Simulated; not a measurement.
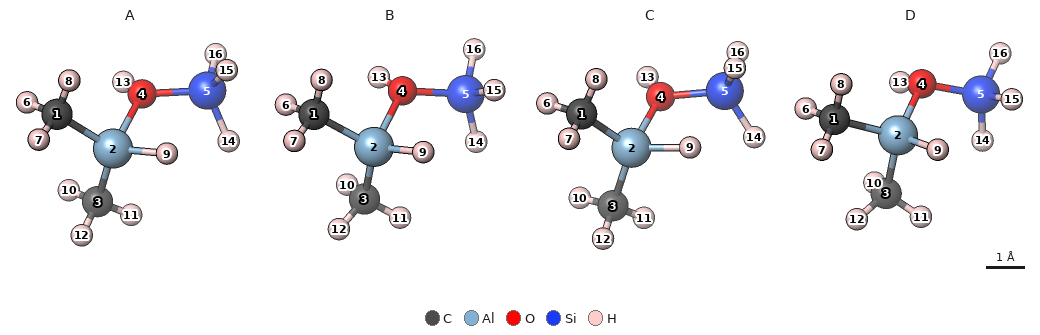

4 geometries from one relaxation of C₂H₁₁AlOSi (coarse preliminary run), in shuffled order. A ball-and-stick model, seen at a tilt.

The start comes from a force field.

Computed with RKS PBE-D4/def2-SVP. Set-up: force threshold 0.03 eV/Å; at most 200 steps.

### Order the frames from highest to lowest energy.

D, B, A, C. They are steps 0, 3, 8, 21, at +118.9 kJ/mol, +10.2 kJ/mol, +2.90 kJ/mol relative to the last. After 20 accepted moves (21 points after the start) the energy has fallen by 118.9 kJ/mol. The largest force component goes from 4.2 to 0.022 eV/Å. The line search rejected the trial step at point 15 of the run, counted from 0. The largest move after the best rigid fit is that of H14, 1.22 Å. By element the largest moves are H 1.22 Å, O 0.53 Å, C 0.50 Å, Si 0.44 Å, Al 0.42 Å. Near-neighbour distances that change, for instance: Al2–O4 1.811 → 1.977 Å, Si5–H16 1.433 → 1.517 Å, O4–Si5 1.676 → 1.759 Å, C1–H8 1.171 → 1.111 Å. Among the angles between lasting bonds that change: O4–Al2–H9 110.1° → 80.4°, Al2–O4–H13 106.7° → 134.0°, C1–Al2–C3 107.2° → 121.2°.

Time and hardware: the run behind this (16 atoms in its input) needed 39 s (wall time) on 4 threads of Arm Neoverse V2. Launch command: `dft run in.yaml --threads 4 --pin off --events-out ev --progress --plain --max-ram 11315MiB`. The host was shared, and the program was a development build.
